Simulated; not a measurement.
# SnW: what a guessed cell relaxes into

Aim: relax a trial structure of SnW and see where it ends.

Program: an electronic-structure code. Level of theory: DFT PBE, scalar-relativistic, plane waves, PAW. These are calculated values, not measurements.

## 1. The system as given

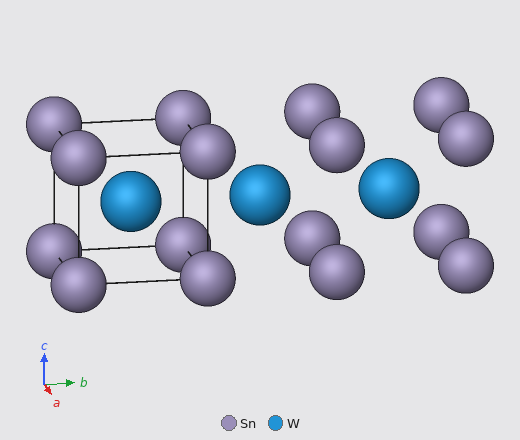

Start, viewed slightly off an axis; tin purple, tungsten blue. 1×3×1 cells are drawn. Atoms on the faces are drawn again on the opposite ones.

Coordinates:

```cif
data_structure
_symmetry_space_group_name_H-M 'Pm-3m'
_symmetry_Int_Tables_number 221
_cell_length_a 3.5914
_cell_length_b 3.5914
_cell_length_c 3.5914
_cell_angle_alpha 90.000
_cell_angle_beta 90.000
_cell_angle_gamma 90.000
_cell_volume 46.32
loop_
_atom_site_label
_atom_site_type_symbol
_atom_site_symmetry_multiplicity
_atom_site_Wyckoff_symbol
_atom_site_fract_x
_atom_site_fract_y
_atom_site_fract_z
_atom_site_occupancy
Sn1 Sn 1 a 0.00000 0.00000 0.00000 1
W1 W 1 b 0.50000 0.50000 0.50000 1
```

A structure generator made this guess: species swapped into a database cell of LiPd (Pm-3m, No. 221), with Sn on the Li sites and W on the Pd sites. Its size is a rough estimate.

## 2. Probe: one point on a coarse mesh

Contents of input.yaml:

```yaml
crystal:
  lattice:
    - [3.59144247, 0.0, 0.0]
    - [0.0, 3.59144247, 0.0]
    - [0.0, 0.0, 3.59144247]
  atoms:
    - { symbol: Sn, position: [0.0, 0.0, 0.0] }
    - { symbol: W, position: [0.5, 0.5, 0.5] }
basis:
  ecutwfc: 420
kpoints:
  mp_grid: { grid: [6, 6, 6] }
hamiltonian:
  xc: pbe
scf:
  occupations: { method: gaussian, width: 0.1 }
  lower_state_search: "off"
output:
  forces: true
  stress: true
  eigenvalues: true
```

Started as:

```bash
$ dft run input.yaml --threads 1 --pin off --max-ram 2560MiB --backend cpu --events-out ev --progress --plain --runs-dir out
```

What it wrote, shortened:

```text
Warning: RAYON_NUM_THREADS=1 ignored (pool sized by the plan → 1); use --threads N
[...]
Pseudopotentials: kind: paw
Pseudopotential: Sn, paw, valence charge 14, recommended cutoff 420 eV (normal), Sn.paw
Pseudopotential: W, paw, valence charge 14, recommended cutoff 420 eV (normal), W.paw
Functional definition: PBE
[...]
Crystal: 2 atoms, lattice volume = 46.324 Å³
Basis set: ecut = 420 eV, 925 PW (Γ), exchange–correlation on 50×50×50 points (8 copies of the dense FFT grid, shifted against one another)
Bands: 18, of which v1, the nominal top of the filled ones, is band 14 counted from 1 (13 counted from 0)
Symmetry: 48 space group operations
Space group: Pm-3m (ITA 221), of the structure as read, at distance tolerance 3.6e-5 Å
k-points: 20 of 216
[...]
SCF iter   1: F=—  HF=-16406.611420 eV  |F-HF|=—  |Δ(HF+E_count)|=         —  Δρ=3.98e-3  dr2=9.32e-3  ethr=1.77e-3  ⟨swp⟩=5.5  Hψ=1885  notcnv=0
[...]
SCF iter   6: F=-16406.611033 eV  HF=-16406.611033 eV  |F-HF|=1.49e-9  |Δ(HF+E_count)|=   2.85e-8  Δρ=5.19e-6  dr2=8.31e-9  ethr=3.57e-10  ⟨swp⟩=6.3  Hψ=1465  notcnv=0
[...]
SCF converged after 6 iterations
Free energy (F): -16406.611033 eV
[...]
E sigma→0 (E₀):  -16406.598014 eV
Entropy (-TS):   -0.026038 eV (-13.019 meV/atom)
Fermi energy:    13.636797 eV
[...]
--- Forces (eV/Å), atoms counted from 1 ---
  atom   1  Sn    -0.00000000     0.00000000    -0.00000000
  atom   2  W      0.00000000     0.00000000    -0.00000000
[...]
--- Stress (GPa, compression-positive) ---
      -21.786824      -0.000000       0.000000
       -0.000000     -21.786824       0.000000
        0.000000       0.000000     -21.786824
  P = ⅓ Tr σ = -21.7868 GPa (-217.868 kbar)
--- Band table (eV; the first three rows and the last of 20) ---
  k-point 0: bands = ["-60.6247", "-24.7695", "-24.7695", "-24.7695", "-7.4548", "-7.4548", "-7.3844", "-7.3844", "-7.3844", "3.4828", "11.7513", "11.7513", "14.4461", "14.4461", "14.4461", "15.6460", "15.6460", "15.6460"]
[...]
```

Wall time 1.1 s (1 thread of Arm Neoverse V2, shared host); peak memory 0.29 GiB.

From the probe: pressure -21.8 GPa, largest force 0.00 eV/Å, gap on this mesh none (metal). A cheap, loose relaxation comes first.

## 3. Rough relaxation on the coarse mesh

Edit input.yaml of step 2 so:

```diff
@@ -21 +21,6 @@
   eigenvalues: true
+relax:
+  adjacent_minimum: "off"
+  f_tol: 0.04
+  max_steps: 70
+  cell: { stress_tol: 0.4 }
```

Started as:

```bash
$ dft run input.yaml --threads 1 --pin off --max-ram 2560MiB --backend cpu --events-out ev --progress --plain --runs-dir out
```

What it wrote:

```text
Warning: RAYON_NUM_THREADS=1 ignored (pool sized by the plan → 1); use --threads N
Engine: dft, aarch64-unknown-linux-gnu
[... 4 set-up lines as earlier in the session ...]
  parameter kappa = 0.804
  parameter beta = 0.06672455060314922
  exchange = pbe_x(kappa = kappa, mu = beta*pi^2/3)
  correlation = pbe_c(beta = beta)
Crystal: 2 atoms, lattice volume = 46.324 Å³
Basis set: ecut = 420 eV, 925 PW (Γ), exchange–correlation on 50×50×50 points (8 copies of the dense FFT grid, shifted against one another)
Bands: 18, of which v1, the nominal top of the filled ones, is band 14 counted from 1 (13 counted from 0)
[... 2 set-up lines as earlier in the session ...]
k-points: 20 of 216
Non-local potential: Sn, projectors of the file, l = 0: 2, l = 1: 2, l = 2: 2, l = 3: 2
Non-local potential: W, projectors of the file, l = 0: 3, l = 1: 2, l = 2: 2, l = 3: 1
PAW form: soft (Blöchl's): semilocal exchange-correlation on the pseudo side does not see the compensation charge
PAW one-centre angular grid: Sn, 590 points (default); XC on 64 Gauss nodes
PAW one-centre angular grid: W, 590 points (default); XC on 64 Gauss nodes
Initial density: superposition of atomic densities (neutral atoms: chi_scale 0, normalization atom), corrected by the library's trained network
Initial wavefunctions: pseudopotential atomic-orbital guess
Functional: x = pbe(κ = 0.804, μ = 0.2195149727645171), c = pbe(β = 0.06672455060314922)
SCF iter   1: F=—  HF=-16406.611420 eV  |F-HF|=—  |Δ(HF+E_count)|=         —  Δρ=3.98e-3  dr2=9.32e-3  ethr=1.77e-3  ⟨swp⟩=5.5  Hψ=1885  notcnv=0
preconditioner: auto → Kerker (q_TF=auto, 2.509 Å⁻¹)  [metal: Δε(μ)=0.076 eV  Ē_g=14.326 eV  σ=0.100 eV  W_gap=0.41  n_scr=18 (ndim 8)  ℏωp=24.4 eV  f_vac=0.000  D(μ)=5.17/eV (n_scr^D=80)]
SCF iter   2: F=—  HF=-16406.610653 eV  |F-HF|=—  |Δ(HF+E_count)|=   7.67e-4  Δρ=1.88e-3  dr2=1.06e-3  ethr=3.33e-5  ⟨swp⟩=1.1  Hψ=525  notcnv=0  defer=1
SCF iter   3: F=—  HF=-16406.610946 eV  |F-HF|=—  |Δ(HF+E_count)|=   2.93e-4  Δρ=7.19e-4  dr2=1.38e-4  ethr=3.80e-6  ⟨swp⟩=1.8  Hψ=384  notcnv=0  defer=2
SCF iter   4: F=—  HF=-16406.611012 eV  |F-HF|=—  |Δ(HF+E_count)|=   6.60e-5  Δρ=8.45e-5  dr2=2.05e-6  ethr=4.95e-7  ⟨swp⟩=2.0  Hψ=438  notcnv=0  defer=2
SCF iter   5: F=—  HF=-16406.611033 eV  |F-HF|=—  |Δ(HF+E_count)|=   2.04e-5  Δρ=2.53e-5  dr2=1.83e-7  ethr=7.34e-9  ⟨swp⟩=2.1  Hψ=569  notcnv=0  defer=2
SCF iter   6: F=-16406.611033 eV  HF=-16406.611033 eV  |F-HF|=1.48e-9  |Δ(HF+E_count)|=   2.86e-8  Δρ=5.18e-6  dr2=8.31e-9  ethr=3.57e-10  ⟨swp⟩=6.3  Hψ=1465  notcnv=0
SCF 1 converged in 6 iterations: F = -16406.611033 eV  dr2 = 8.31e-9
relax step   1: F+E_penalty+E_count = -16406.61103278 eV  Δ(F+E_penalty+E_count) = +0.000e0 eV  max|allowed force component| = 1.302e-29 eV/Å  Δτ_max = 0.0000 Å  P = -21.787 GPa  Ω = 46.324 Å³  (6 SCF iters, dr2 threshold 1.00e-7 eV, accepted)
Crystal: 2 atoms, lattice volume = 39.874 Å³
Basis set: ecut = 420 eV, 751 PW (Γ), exchange–correlation on 50×50×50 points (8 copies of the dense FFT grid, shifted against one another)
Initial density: handed on by an earlier stage of this run
Initial wavefunctions: those handed on with the density
iter 1 solved again at ethr=1.13e-5 eV; its pass at ethr=3.10e-3 eV (dr2=3.17e-3 eV) is discarded
SCF iter   1: F=—  HF=-16407.291735 eV  |F-HF|=—  |Δ(HF+E_count)|=         —  Δρ=3.27e-3  dr2=3.36e-3  ethr=1.13e-5  ⟨swp⟩=2.2  Hψ=2412  notcnv=0
preconditioner: auto → none  [metal: Δε(μ)=0.068 eV  Ē_g=14.977 eV  σ=0.100 eV  W_gap=0.37  n_scr=6 (ndim 8)  ℏωp=26.3 eV  f_vac=0.000  D(μ)=4.79/eV (n_scr^D=80)]
SCF iter   2: F=—  HF=-16407.291248 eV  |F-HF|=—  |Δ(HF+E_count)|=   4.87e-4  Δρ=1.62e-3  dr2=5.30e-4  ethr=1.13e-5  ⟨swp⟩=2.5  Hψ=524  notcnv=0
SCF iter   3: F=—  HF=-16407.291305 eV  |F-HF|=—  |Δ(HF+E_count)|=   5.66e-5  Δρ=2.18e-4  dr2=1.11e-5  ethr=1.89e-6  ⟨swp⟩=2.1  Hψ=565  notcnv=0
SCF iter   4: F=—  HF=-16407.291307 eV  |F-HF|=—  |Δ(HF+E_count)|=   1.88e-6  Δρ=5.85e-5  dr2=1.34e-6  ethr=3.97e-8  ⟨swp⟩=2.0  Hψ=560  notcnv=0
iter 5 did not close the SCF: its close was put off for the readings that it lacked (scf_convergence_deferred on its scf_iter line)
SCF iter   5: F=-16407.291307 eV  HF=-16407.291307 eV  |F-HF|=6.22e-9  |Δ(HF+E_count)|=   3.01e-8  Δρ=7.31e-6  dr2=1.30e-8  ethr=4.80e-9  ⟨swp⟩=2.0  Hψ=457  notcnv=0
SCF iter   6: F=-16407.291307 eV  HF=-16407.291307 eV  |F-HF|=1.02e-10  |Δ(HF+E_count)|=  6.00e-10  Δρ=1.32e-6  dr2=1.82e-10  ethr=4.63e-11  ⟨swp⟩=2.0  Hψ=1139  notcnv=0
SCF 2 converged in 6 iterations: F = -16407.291307 eV  dr2 = 1.82e-10
relax step   2: F+E_penalty+E_count = -16407.29130672 eV  Δ(F+E_penalty+E_count) = -6.803e-1 eV  max|allowed force component| = 2.038e-30 eV/Å  Δτ_max = 0.0000 Å  P = -9.781 GPa  Ω = 39.874 Å³  energy of the carried Pulay correction = +2.024e-3 eV  (6 SCF iters, dr2 threshold 2.00e-7 eV, accepted)
Crystal: 2 atoms, lattice volume = 35.825 Å³
Basis set: ecut = 420 eV, 739 PW (Γ), exchange–correlation on 50×50×50 points (8 copies of the dense FFT grid, shifted against one another)
iter 1 solved again at ethr=1.69e-5 eV; its pass at ethr=3.10e-3 eV (dr2=4.73e-3 eV) is discarded
SCF iter   1: F=—  HF=-16407.349463 eV  |F-HF|=—  |Δ(HF+E_count)|=         —  Δρ=2.89e-3  dr2=4.73e-3  ethr=1.69e-5  ⟨swp⟩=1.9  Hψ=2223  notcnv=0
preconditioner: auto → none  [metal: Δε(μ)=0.045 eV  Ē_g=15.583 eV  σ=0.100 eV  W_gap=0.25  n_scr=6 (ndim 8)  ℏωp=27.7 eV  f_vac=0.000  D(μ)=4.60/eV (n_scr^D=80)]
SCF iter   2: F=—  HF=-16407.348456 eV  |F-HF|=—  |Δ(HF+E_count)|=   1.01e-3  Δρ=1.26e-3  dr2=5.14e-4  ethr=1.69e-5  ⟨swp⟩=2.5  Hψ=487  notcnv=0
SCF iter   3: F=—  HF=-16407.348404 eV  |F-HF|=—  |Δ(HF+E_count)|=   5.24e-5  Δρ=2.01e-4  dr2=8.95e-6  ethr=1.84e-6  ⟨swp⟩=2.2  Hψ=479  notcnv=0
SCF iter   4: F=—  HF=-16407.348418 eV  |F-HF|=—  |Δ(HF+E_count)|=   1.35e-5  Δρ=5.19e-5  dr2=5.01e-7  ethr=3.20e-8  ⟨swp⟩=2.0  Hψ=543  notcnv=0
iter 5 did not close the SCF: its close was put off for the readings that it lacked (scf_convergence_deferred on its scf_iter line)
SCF iter   5: F=-16407.348418 eV  HF=-16407.348418 eV  |F-HF|=5.99e-9  |Δ(HF+E_count)|=   4.00e-7  Δρ=5.35e-6  dr2=9.14e-9  ethr=1.79e-9  ⟨swp⟩=3.0  Hψ=658  notcnv=0
SCF iter   6: F=-16407.348418 eV  HF=-16407.348418 eV  |F-HF|=2.18e-11  |Δ(HF+E_count)|=   1.66e-9  Δρ=7.32e-7  dr2=6.60e-11  ethr=3.26e-11  ⟨swp⟩=2.0  Hψ=1128  notcnv=0
SCF 3 converged in 6 iterations: F = -16407.348418 eV  dr2 = 6.60e-11
relax step   3: F+E_penalty+E_count = -16407.34841791 eV  Δ(F+E_penalty+E_count) = -5.711e-2 eV  max|allowed force component| = 1.683e-29 eV/Å  Δτ_max = 0.0000 Å  P = +7.099 GPa  Ω = 35.825 Å³  energy of the carried Pulay correction = +3.457e-3 eV  (6 SCF iters, dr2 threshold 2.00e-7 eV, accepted)
Crystal: 2 atoms, lattice volume = 37.423 Å³
iter 1 solved again at ethr=4.63e-6 eV; its pass at ethr=3.10e-3 eV (dr2=1.30e-3 eV) is discarded
SCF iter   1: F=—  HF=-16407.377835 eV  |F-HF|=—  |Δ(HF+E_count)|=         —  Δρ=1.35e-3  dr2=1.26e-3  ethr=4.63e-6  ⟨swp⟩=1.6  Hψ=2360  notcnv=0
preconditioner: auto → none  [metal: Δε(μ)=0.062 eV  Ē_g=15.401 eV  σ=0.100 eV  W_gap=0.34  n_scr=6 (ndim 8)  ℏωp=27.1 eV  f_vac=0.000  D(μ)=4.65/eV (n_scr^D=80)]
SCF iter   2: F=—  HF=-16407.377563 eV  |F-HF|=—  |Δ(HF+E_count)|=   2.72e-4  Δρ=5.60e-4  dr2=1.33e-4  ethr=4.51e-6  ⟨swp⟩=2.4  Hψ=462  notcnv=0
SCF iter   3: F=—  HF=-16407.377551 eV  |F-HF|=—  |Δ(HF+E_count)|=   1.19e-5  Δρ=9.12e-5  dr2=2.29e-6  ethr=4.75e-7  ⟨swp⟩=2.1  Hψ=463  notcnv=0
iter 4 did not close the SCF: its close was put off for the readings that it lacked (scf_convergence_deferred on its scf_iter line)
SCF iter   4: F=-16407.377552 eV  HF=-16407.377552 eV  |F-HF|=6.94e-8  |Δ(HF+E_count)|=   6.01e-7  Δρ=2.44e-5  dr2=1.04e-7  ethr=8.16e-9  ⟨swp⟩=2.0  Hψ=542  notcnv=0
iter 5 did not close the SCF: its close was put off for the readings that it lacked (scf_convergence_deferred on its scf_iter line)
SCF iter   5: F=-16407.377552 eV  HF=-16407.377552 eV  |F-HF|=1.74e-9  |Δ(HF+E_count)|=   1.05e-7  Δρ=3.02e-6  dr2=3.03e-9  ethr=3.71e-10  ⟨swp⟩=2.0  Hψ=537  notcnv=0
SCF iter   6: F=-16407.377552 eV  HF=-16407.377552 eV  |F-HF|=3.64e-12  |Δ(HF+E_count)|=  2.55e-11  Δρ=3.82e-7  dr2=1.69e-11  ethr=1.08e-11  ⟨swp⟩=1.8  Hψ=1084  notcnv=0
SCF 4 converged in 6 iterations: F = -16407.377552 eV  dr2 = 1.69e-11
relax step   4: F+E_penalty+E_count = -16407.37755220 eV  Δ(F+E_penalty+E_count) = -2.913e-2 eV  max|allowed force component| = 3.780e-30 eV/Å  Δτ_max = 0.0000 Å  P = -0.823 GPa  Ω = 37.423 Å³  energy of the carried Pulay correction = +2.875e-3 eV  (6 SCF iters, dr2 threshold 2.00e-7 eV, accepted)
Crystal: 2 atoms, lattice volume = 37.240 Å³
iter 1 solved again at ethr=2.54e-8 eV; its pass at ethr=3.10e-3 eV (dr2=7.10e-6 eV) is discarded
SCF iter   1: F=—  HF=-16407.378095 eV  |F-HF|=—  |Δ(HF+E_count)|=         —  Δρ=1.41e-4  dr2=1.27e-5  ethr=2.54e-8  ⟨swp⟩=3.0  Hψ=2159  notcnv=0
preconditioner: auto → none  [metal: Δε(μ)=0.061 eV  Ē_g=15.399 eV  σ=0.100 eV  W_gap=0.33  n_scr=6 (ndim 8)  ℏωp=27.2 eV  f_vac=0.000  D(μ)=4.64/eV (n_scr^D=80)]
SCF iter   2: F=—  HF=-16407.378096 eV  |F-HF|=—  |Δ(HF+E_count)|=   8.70e-7  Δρ=5.97e-5  dr2=1.35e-6  ethr=2.54e-8  ⟨swp⟩=2.0  Hψ=457  notcnv=0
iter 3 did not close the SCF: its close was put off for the readings that it lacked (scf_convergence_deferred on its scf_iter line)
SCF iter   3: F=-16407.378095 eV  HF=-16407.378095 eV  |F-HF|=5.49e-10  |Δ(HF+E_count)|=   1.73e-7  Δρ=9.77e-6  dr2=2.48e-8  ethr=4.81e-9  ⟨swp⟩=2.4  Hψ=506  notcnv=0
iter 4 did not close the SCF: its close was put off for the readings that it lacked (scf_convergence_deferred on its scf_iter line)
SCF iter   4: F=-16407.378095 eV  HF=-16407.378095 eV  |F-HF|=7.68e-10  |Δ(HF+E_count)|=   7.53e-9  Δρ=2.66e-6  dr2=1.28e-9  ethr=8.87e-11  ⟨swp⟩=2.0  Hψ=544  notcnv=0
iter 5 did not close the SCF: its close was put off for the readings that it lacked (scf_convergence_deferred on its scf_iter line)
SCF iter   5: F=-16407.378095 eV  HF=-16407.378095 eV  |F-HF|=1.46e-11  |Δ(HF+E_count)|=   1.17e-9  Δρ=2.80e-7  dr2=2.91e-11  ethr=4.57e-12  ⟨swp⟩=2.4  Hψ=582  notcnv=0
SCF iter   6: F=-16407.378095 eV  HF=-16407.378095 eV  |F-HF|=0.00e0  |Δ(HF+E_count)|=    0.00e0  Δρ=3.43e-8  dr2=1.46e-13  ethr=1.00e-12  ⟨swp⟩=1.0  Hψ=803  notcnv=0
SCF 5 converged in 6 iterations: F = -16407.378095 eV  dr2 = 1.46e-13
relax step   5: F+E_penalty+E_count = -16407.37809540 eV  Δ(F+E_penalty+E_count) = -5.432e-4 eV  max|allowed force component| = 5.982e-30 eV/Å  Δτ_max = 0.0000 Å  P = -0.008 GPa  Ω = 37.240 Å³  energy of the carried Pulay correction = +2.940e-3 eV  (6 SCF iters, dr2 threshold 2.00e-7 eV, accepted)
Basis set: ecut = 420 eV, 739 PW (Γ), exchange–correlation on 48×48×48 points (8 copies of the dense FFT grid, shifted against one another)
Initial wavefunctions: pseudopotential atomic-orbital guess (no wavefunctions were taken with the density)
iter 1 solved again at ethr=1.55e-8 eV; its pass at ethr=3.10e-3 eV (dr2=4.34e-6 eV) is discarded
SCF iter   1: F=—  HF=-16407.375606 eV  |F-HF|=—  |Δ(HF+E_count)|=         —  Δρ=2.95e-4  dr2=4.28e-6  ethr=1.55e-8  ⟨swp⟩=3.3  Hψ=2816  notcnv=0
preconditioner: auto → none  [metal: Δε(μ)=0.061 eV  Ē_g=15.402 eV  σ=0.100 eV  W_gap=0.33  n_scr=6 (ndim 8)  ℏωp=27.2 eV  f_vac=0.000  D(μ)=4.64/eV (n_scr^D=80)]
SCF iter   2: F=—  HF=-16407.375612 eV  |F-HF|=—  |Δ(HF+E_count)|=   6.61e-6  Δρ=1.43e-4  dr2=9.72e-7  ethr=1.53e-8  ⟨swp⟩=2.2  Hψ=513  notcnv=0
SCF iter   3: F=—  HF=-16407.375611 eV  |F-HF|=—  |Δ(HF+E_count)|=   8.96e-7  Δρ=1.92e-5  dr2=3.11e-8  ethr=3.47e-9  ⟨swp⟩=2.3  Hψ=530  notcnv=0
SCF iter   4: F=—  HF=-16407.375611 eV  |F-HF|=—  |Δ(HF+E_count)|=   2.34e-8  Δρ=3.38e-6  dr2=1.45e-9  ethr=1.11e-10  ⟨swp⟩=2.1  Hψ=570  notcnv=0
iter 5 did not close the SCF: its close was put off for the readings that it lacked (scf_convergence_deferred on its scf_iter line)
SCF iter   5: F=-16407.375611 eV  HF=-16407.375611 eV  |F-HF|=1.46e-11  |Δ(HF+E_count)|=  6.62e-10  Δρ=4.03e-7  dr2=3.05e-11  ethr=5.18e-12  ⟨swp⟩=2.1  Hψ=601  notcnv=0
SCF iter   6: F=-16407.375611 eV  HF=-16407.375611 eV  |F-HF|=3.64e-12  |Δ(HF+E_count)|=    0.00e0  Δρ=6.64e-8  dr2=6.42e-13  ethr=1.00e-12  ⟨swp⟩=2.6  Hψ=1079  notcnv=0
SCF 6 converged in 6 iterations: F = -16407.375611 eV  dr2 = 6.42e-13
relax step   6: F+E_penalty+E_count = -16407.37561130 eV  Δ(F+E_penalty+E_count) = +2.484e-3 eV  max|allowed force component| = 1.183e-30 eV/Å  Δτ_max = 0.0000 Å  P = -0.020 GPa  Ω = 37.240 Å³  stress off target by 2.01e-2 GPa  SCF on the basis re-selected at this cell (its energy is not comparable with the rows above)  (6 SCF iters)
basis re-selected at this cell: Δ(F+E_penalty+E_count) = +2.484e-3 eV, ΔP = -0.012 GPa vs the last step (what re-selecting the basis moved, of the pressure what is left beyond the Pulay correction that the steps carried, after the strain that the cell walked since its last selection, with what the two solves' SCF thresholds leave and, on support functions, any second-order correction that the steps lacked; it is no measure of the basis error at this ecutwfc). The dense FFT grid was sized anew with the basis: this SCF ran on 24×24×24 points, the steps before it on 25×25×25, so part of this shift can come from that change (see relax.cell in the input reference). This SCF's stress stands 2.01e-2 GPa from its target on what of the cell is left free (relax.cell.stress_tol is 4.00e-1 GPa) and its largest allowed force component is 1.18e-30 eV/Å (relax.f_tol is 4.00e-2 eV/Å): within both
SCF converged after 6 iterations
Free energy (F): -16407.375611 eV
Harris-Foulkes:  -16407.375611 eV  (|F-HF|=3.64e-12)
Internal energy: -16407.352402 eV  (E = F + TS)
E sigma→0 (E₀):  -16407.364007 eV
Entropy (-TS):   -0.023209 eV (-11.604 meV/atom)
Fermi energy:    17.832569 eV
--- Per-component energies (eV) ---
  E_band       = -125.639704
  E_kinetic    = 638.671310
  E_local      = -1265.205674  (includes V_loc(G=0)·N_el)
  E_nonlocal   = -28.953572
  E_hartree    = 675.268576
  E_xc         = -648.517657
  E_vxc        = -334.071661  (∫ρ·V_xc dr)
  E_paw        = -12702.880111  (= ΣΔE_a)
  E_vpaw       = -486.617197  (= ΣTr[D̂ρ^β])
  E_aug_tail   = -0.000075  (compensation charges beyond the density's cutoff)
  E_ewald      = -3075.735201
  E_smearing   = -0.023209  (= −TS)
  E_closure    = 0.000000  (closes the sum)
  Σ components = -16407.375611   (vs F -16407.375611, Δ=0.00e0)
--- Forces (eV/Å), atoms counted from 1 ---
  atom   1  Sn     0.00000000    -0.00000000    -0.00000000
  atom   2  W      0.00000000     0.00000000     0.00000000
  max |Σ_I F_I| component: 2.89e-30 eV/Å
--- Stress (GPa, compression-positive) ---
       -0.020142       0.000000       0.000000
        0.000000      -0.020142      -0.000000
        0.000000      -0.000000      -0.020142
  P = ⅓ Tr σ = -0.0201 GPa (-0.201 kbar)
--- Band table (eV; the first three rows and the last of 20) ---
  k-point 0: bands = ["-56.1088", "-20.3056", "-20.3056", "-20.3056", "-3.4045", "-3.4045", "-3.2492", "-3.2492", "-3.2492", "6.1147", "15.2244", "15.2244", "18.9846", "18.9846", "18.9846", "20.2515", "20.2515", "20.2515"]
  k-point 1: bands = ["-56.1077", "-20.3392", "-20.3032", "-20.3032", "-3.4001", "-3.3606", "-3.2585", "-3.2585", "-3.2463", "6.5702", "14.8201", "15.3157", "17.7636", "17.7636", "18.9838", "19.0204", "21.9024", "21.9024"]
  k-point 2: bands = ["-56.1057", "-20.4058", "-20.2984", "-20.2984", "-3.3912", "-3.2770", "-3.2770", "-3.2724", "-3.2405", "7.8756", "12.7286", "15.5137", "16.6592", "16.6592", "18.9823", "19.3809", "24.3735", "24.3735"]
  k-point 19: bands = ["-56.0968", "-20.4100", "-20.4100", "-20.4100", "-3.3386", "-3.3386", "-3.3386", "-3.1247", "-3.1247", "12.8944", "12.8944", "12.8944", "14.1891", "20.5021", "20.5021", "20.8216", "20.8216", "20.8216"]
--- Relaxed structure (5 steps of the walk, 5 accepted, 1 SCFs on fresh bases) ---
  F+E_penalty+E_count = -16407.37561130 eV   max|allowed force component| = 1.183e-30 eV/Å   (the final SCF, on the basis selected at the relaxed cell)
  cell:  # Å, volume = 37.2397 Å³
    - [3.3394030828915624, 5.071615520219721e-33, -1.7654357823549661e-34]
    - [-3.0493890786131237e-34, 3.3394030828915624, -6.419766481290786e-35]
    - [-9.46915555990391e-34, 0.0, 3.3394030828915624]
  atoms:
    - { symbol: Sn, position: [-8.580084288582167e-34, 5.72005619238845e-34, 1.072510536072842e-34] }
    - { symbol: W, position: [0.5, 0.5, 0.5] }
```

Run time: 6.7 s. Hardware: 1 thread of Arm Neoverse V2, shared host; peak memory 0.3 GiB.

Step by step:

```
step  E - E(step 1) (eV/cell)  largest force component (eV/Å)  pressure (GPa)  volume (Å³)
   1                   0.0000                          0.0000          -21.79        46.32
   2                  -0.6803                          0.0000           -9.78        39.87
   3                  -0.7374                          0.0000            7.10        35.82
   4                  -0.7665                          0.0000           -0.82        37.42
   5                  -0.7671                          0.0000           -0.01        37.24
   6                  -0.7646                          0.0000           -0.02        37.24
```

Step 1 is the start. Step 6 repeats the geometry before it on a plane-wave basis chosen anew for that cell, so its energy need not be comparable with the rows above.

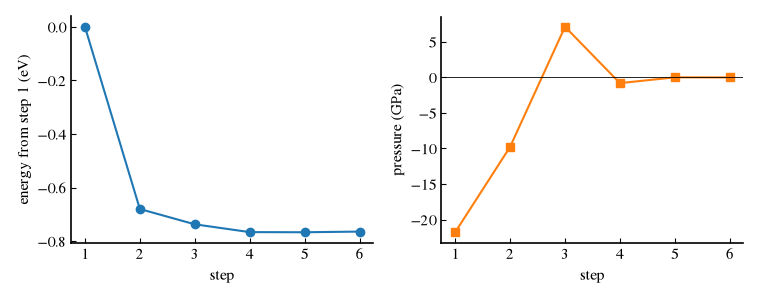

Energy and pressure along the relaxation.

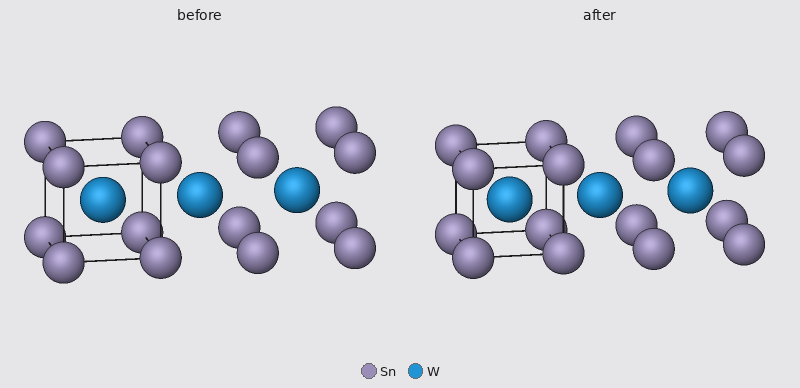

The structure before (left) and after (right) the relaxation, drawn at the same scale.

|  | before | after | change |
| --- | --- | --- | --- |
| a (Å) | 3.591 | 3.339 | -7.0 % |
| b (Å) | 3.591 | 3.339 | -7.0 % |
| c (Å) | 3.591 | 3.339 | -7.0 % |
| volume (Å³/atom) | 23.16 | 18.62 | -19.6 % |
| shortest distance (Å) | 3.110 | 2.892 | -7.0 % |
| space group (0.01 Å) | Pm-3m | Pm-3m | same |

The run keeps the 48 symmetry operations of the start, so it could not have lowered the symmetry.

(Part 1 of 2 ends here.)
